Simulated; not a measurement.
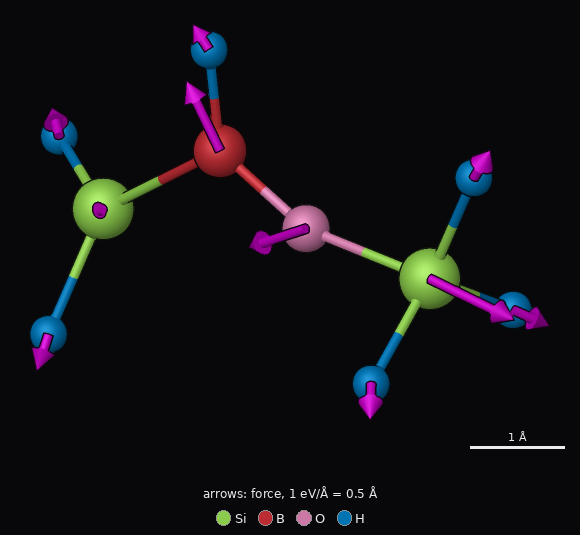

Starting geometry of BSi2H6O (charge +1) with the computed forces as purple arrows. A ball-and-stick model, seen from a free direction.

The run prepares the start of a later molecular dynamics calculation, from a guessed geometry.

These are results of RKS revPBE/6-31G, not measurements. Set-up: no spin polarisation; force threshold 0.02 eV/Å; at most 40 steps.

### What follows when this structure is relaxed?

It isn't relaxed: the largest force vector, on a Si atom, is 2.31 eV/Å. The final displacements have little in common with the starting forces (cosine between the two patterns 0.02). The energy falls by 18.7 kcal/mol in 17 accepted moves (19 points after the start). The largest force component goes from 2.1 to 0.012 eV/Å. The line search rejected the trial steps at points 14, 17 of the run, counted from 0. The atom that moves furthest after the best rigid fit is an H atom (1.55 Å). By element the largest moves are H 1.55 Å, B 0.61 Å, O 0.49 Å, Si 0.38 Å. Among the contacts that change: O–Si 2.839 → 2.078 Å, O–Si 1.671 → 1.875 Å, B–O 1.290 → 1.403 Å, H–Si 1.458 → 1.501 Å. Among the angles between lasting bonds that change: Si–B–O 116.6° → 72.8°, Si–B–H 120.5° → 155.6°, B–O–Si 156.4° → 141.0°. Among other motions, torsion angles change about B–Si by about 50°. The run took 35 s on 1 thread of Arm Neoverse V2, with other jobs on the host, peak memory 0.12 GiB.
